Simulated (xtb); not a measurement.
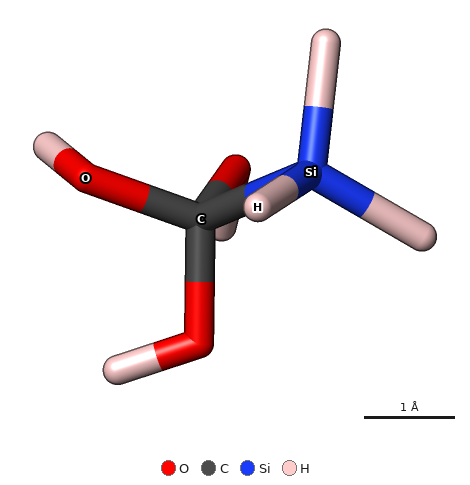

*The input geometry (stick view, seen at a tilt).*

# Run report: CH6O3Si, energy and gradient calculation

- system: CH6O3Si
- method: GFN2-xTB (xtb 6.7.1)

The geometry was optimised with GFN2-xTB.

## Output
```
* xtb version 6.7.1
   ID    Z sym.   atoms
    1    8 O      1, 3, 4
    2    6 C      2
    3   14 Si     5
    4    1 H      6-11

           -------------------------------------------------
          |                Calculation Setup                |
           -------------------------------------------------

          program call               : xtb struc.xyz --gfn2 --json --grad
          coordinate file            : struc.xyz
          omp threads                :                     1

           -------------------------------------------------
          |                 G F N 2 - x T B                 |
           -------------------------------------------------

      * Hamiltonian:
        H0-scaling (s, p, d)           1.850000    2.230000    2.230000
        zeta-weighting                 0.500000
      * Dispersion:
        s8                             2.700000
        a1                             0.520000
        a2                             5.000000
        s9                             5.000000
      * Repulsion:
        kExp                           1.500000    1.000000
        rExp                           1.000000
      * Coulomb:
        alpha                          2.000000
        third order                    shell-resolved
        anisotropic                    true
        a3                             3.000000
        a5                             4.000000
        cn-shift                       1.200000
        cn-exp                         4.000000
        max-rad                        5.000000

          ...................................................
          :                      SETUP                      :
          :.................................................:
          :  # basis functions                  32          :
          :  # atomic orbitals                  31          :
          :  # shells                           17          :
          :  # electrons                        32          :
          :  max. iterations                   250          :
          :  Hamiltonian                  GFN2-xTB          :
          :  restarted?                      false          :
          :  GBSA solvation                  false          :
          :  PC potential                    false          :
          :  electronic temp.          300.0000000     K    :
          :  accuracy                    1.0000000          :
          :  -> integral cutoff          0.2500000E+02      :
          :  -> integral neglect         0.1000000E-07      :
          :  -> SCF convergence          0.1000000E-05 Eh   :
          :  -> wf. convergence          0.1000000E-03 e    :
          :  Broyden damping             0.4000000          :
          :  net charge                          0          :
          :  unpaired electrons                  0          :
          ...................................................

 iter      E             dE          RMSdq      gap      omega  full diag
   1    -19.1796349 -0.191796E+02  0.680E+00    5.76       0.0  T
   2    -19.2325191 -0.528841E-01  0.379E+00    4.96       1.0  T
   3    -19.2341980 -0.167895E-02  0.196E+00    5.49       1.0  T
   4    -19.2342523 -0.542677E-04  0.599E-01    5.48       1.0  T
   5    -19.2344810 -0.228733E-03  0.460E-01    5.54       1.0  T
   6    -19.2348067 -0.325710E-03  0.100E-01    5.46       1.0  T
   7    -19.2348153 -0.853027E-05  0.282E-02    5.44       1.1  T
   8    -19.2348194 -0.416136E-05  0.670E-03    5.45       4.5  T
   9    -19.2348195 -0.594469E-07  0.233E-03    5.45      13.0  T
  10    -19.2348195 -0.439719E-08  0.731E-04    5.45      41.2  T
  11    -19.2348195 -0.174119E-08  0.235E-04    5.45     128.4  T

   *** convergence criteria satisfied after 11 iterations ***

         #    Occupation            Energy/Eh            Energy/eV
      -------------------------------------------------------------
         1        2.0000           -0.7433002             -20.2262
       ...           ...                  ...                  ...
        10        2.0000           -0.5180439             -14.0967
        11        2.0000           -0.4741813             -12.9031
        12        2.0000           -0.4542232             -12.3600
        13        2.0000           -0.4534341             -12.3386
        14        2.0000           -0.4306202             -11.7178
        15        2.0000           -0.4305378             -11.7155
        16        2.0000           -0.3839124             -10.4468 (HOMO)
        17                         -0.1835971              -4.9959 (LUMO)
        18                         -0.1818604              -4.9487
        19                         -0.1816616              -4.9433
        20                         -0.0891546              -2.4260
        21                         -0.0889884              -2.4215
       ...                                ...                  ...
        31                          0.6802631              18.5109
      -------------------------------------------------------------
                  HL-Gap            0.2003154 Eh            5.4509 eV
             Fermi-level           -0.2837548 Eh           -7.7214 eV

 SCC (total)                   0 d,  0 h,  0 min,  0.004 sec
 SCC setup                      ...        0 min,  0.000 sec (  1.817%)
 Dispersion                     ...        0 min,  0.000 sec (  0.889%)
 classical contributions        ...        0 min,  0.000 sec (  0.361%)
 integral evaluation            ...        0 min,  0.001 sec ( 14.506%)
 iterations                     ...        0 min,  0.002 sec ( 51.004%)
 molecular gradient             ...        0 min,  0.001 sec ( 29.302%)
 printout                       ...        0 min,  0.000 sec (  1.933%)

         :::::::::::::::::::::::::::::::::::::::::::::::::::::
         ::                     SUMMARY                     ::
         :::::::::::::::::::::::::::::::::::::::::::::::::::::
         :: total energy             -19.125690776542 Eh    ::
         :: gradient norm              0.000749372659 Eh/a0 ::
         :: HOMO-LUMO gap              5.450858977467 eV    ::
         ::.................................................::
         :: SCC energy               -19.234813412153 Eh    ::
         :: -> isotropic ES            0.091401635495 Eh    ::
         :: -> anisotropic ES         -0.002998728429 Eh    ::
         :: -> anisotropic XC         -0.006731239973 Eh    ::
         :: -> dispersion             -0.005884375045 Eh    ::
         :: repulsion energy           0.109122635611 Eh    ::
         :: add. restraining           0.000000000000 Eh    ::
         :: total charge               0.000000000000 e     ::
         :::::::::::::::::::::::::::::::::::::::::::::::::::::

           -------------------------------------------------
          |                Property Printout                |
           -------------------------------------------------

    * Orbital Energies and Occupations

         #    Occupation            Energy/Eh            Energy/eV
      -------------------------------------------------------------
         1        2.0000           -0.7433002             -20.2262
       ...           ...                  ...                  ...
         4        2.0000           -0.7028533             -19.1256
         5        2.0000           -0.6250948             -17.0097
         6        2.0000           -0.6005798             -16.3426
         7        2.0000           -0.5997595             -16.3203
         8        2.0000           -0.5612432             -15.2722
         9        2.0000           -0.5196079             -14.1393
        10        2.0000           -0.5180439             -14.0967
        11        2.0000           -0.4741813             -12.9031
        12        2.0000           -0.4542232             -12.3600
        13        2.0000           -0.4534341             -12.3386
        14        2.0000           -0.4306202             -11.7178
        15        2.0000           -0.4305378             -11.7155
        16        2.0000           -0.3839124             -10.4468 (HOMO)
        17                         -0.1835971              -4.9959 (LUMO)
        18                         -0.1818604              -4.9487
        19                         -0.1816616              -4.9433
        20                         -0.0891546              -2.4260
        21                         -0.0889884              -2.4215
        22                          0.0914757               2.4892
        23                          0.0973673               2.6495
        24                          0.0986354               2.6840
        25                          0.1303098               3.5459
        26                          0.2322251               6.3192
        27                          0.2357956               6.4163
       ...                                ...                  ...
        31                          0.6802631              18.5109
      -------------------------------------------------------------
                  HL-Gap            0.2003154 Eh            5.4509 eV
             Fermi-level           -0.2837548 Eh           -7.7214 eV

     #   Z          covCN         q      C6AA      α(0)
     1   8 O        1.662    -0.484    22.551     6.411
     2   6 C        3.423     0.283    18.723     6.618
     3   8 O        1.662    -0.483    22.524     6.407
     4   8 O        1.662    -0.482    22.505     6.404
     5  14 Si       3.648     0.450    98.777    19.056
     6   1 H        0.805     0.301     0.717     1.330
     7   1 H        0.805     0.302     0.716     1.329
     8   1 H        0.805     0.301     0.717     1.330
     9   1 H        0.919    -0.063     4.415     3.286
    10   1 H        0.919    -0.063     4.431     3.292
    11   1 H        0.919    -0.063     4.426     3.290

 Mol. C6AA /au·bohr⁶  :       1363.903710
 Mol. C8AA /au·bohr⁸  :      39761.220908
 Mol. α(0) /au        :         58.754224

Wiberg/Mayer (AO) data.
largest (>0.10) Wiberg bond orders for each atom

 ---------------------------------------------------------------------------
     #   Z sym  total        # sym  WBO       # sym  WBO       # sym  WBO
 ---------------------------------------------------------------------------
     1   8 O    1.973 --     2 C    0.985     6 H    0.882
     2   6 C    3.827 --     4 O    0.989     3 O    0.987     1 O    0.985
                             5 Si   0.775
     3   8 O    1.974 --     2 C    0.987     7 H    0.882
     4   8 O    1.975 --     2 C    0.989     8 H    0.882
     5  14 Si   3.562 --    11 H    0.903     9 H    0.903    10 H    0.903
                             2 C    0.775
     6   1 H    0.909 --     1 O    0.882
     7   1 H    0.909 --     3 O    0.882
     8   1 H    0.909 --     4 O    0.882
     9   1 H    0.996 --     5 Si   0.903
    10   1 H    0.996 --     5 Si   0.903
    11   1 H    0.996 --     5 Si   0.903
 ---------------------------------------------------------------------------

Topologies differ in total number of bonds
Writing topology from bond orders to xtbtopo.mol

molecular dipole:
                 x           y           z       tot (Debye)
 q only:       -0.010       0.013       0.019
   full:       -0.256      -0.212       0.848       2.314
molecular quadrupole (traceless):
                xx          xy          yy          xz          yz          zz
 q only:       -2.823       0.716      -3.036      -2.914      -2.692       5.859
  q+dip:       -2.870       0.695      -3.095      -2.978      -2.743       5.965
   full:       -3.397       0.843      -3.661      -3.504      -3.243       7.058

           -------------------------------------------------
          | TOTAL ENERGY              -19.125690776542 Eh   |
          | GRADIENT NORM               0.000749372659 Eh/α |
          | HOMO-LUMO GAP               5.450858977467 eV   |
           -------------------------------------------------

------------------------------------------------------------------------
------------------------------------------------------------------------
 total:
 *  cpu-time:     0 d,  0 h,  0 min,  0.012 sec
 * ratio c/w:     1.000 speedup
 SCF:
 *  cpu-time:     0 d,  0 h,  0 min,  0.004 sec
 * ratio c/w:     1.000 speedup
```

## Standard error
```
normal termination of xtb
```

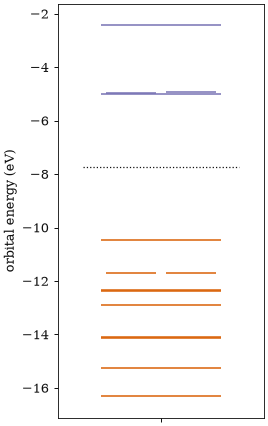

*Orbital energies near the frontier; the dotted line parts filled from empty levels, and levels within 0.02 eV of each other stand side by side.*

Highest filled −10.45 eV, lowest empty −5.00 eV, 5.45 eV apart.

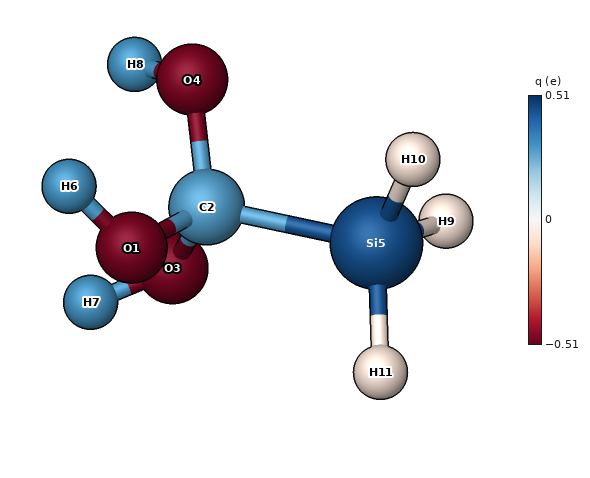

*Mulliken charges, as the colour of each atom (ball-and-stick view, seen at a tilt; atoms are numbered from 1 in the order of the input).*

By element: O −0.48, C +0.28, Si +0.45 and H −0.06 to +0.30 e.

The run was set up as follows.

## The input (struc.xyz)
```
11

O      0.12345     0.97743     1.19716
C     -0.09139    -0.10015     0.32494
O      0.67401    -1.19710     0.74470
O     -1.44832    -0.44568     0.33000
Si     0.43528     0.39996    -1.45363
H     -0.62585     1.05309     1.80311
H      0.93131    -1.07195     1.66782
H     -1.58339    -1.19917     0.92038
H      0.43553    -0.82547    -2.24785
H     -0.55367     1.36586    -1.92574
H      1.76825     0.98617    -1.34039
```

## File .CHRG
```
0
```

## File .UHF
```
0
```

Run as:
```bash
xtb struc.xyz --gfn2 --json --grad > run.log
```

## Results in brief

- outcome: converged
- electrons treated: 32
- total energy: −19.125691 hartree
- dispersion energy: −0.005884 hartree
- basis functions: 32
- largest force: 0.020 eV/Å
- HOMO: −10.45 eV
- LUMO: −5.00 eV
- dipole moment: 2.31 D
- hardware: 1 thread of AMD EPYC (Zen 5), 176 GiB of memory available, shared host
- peak memory: 0.07 GiB
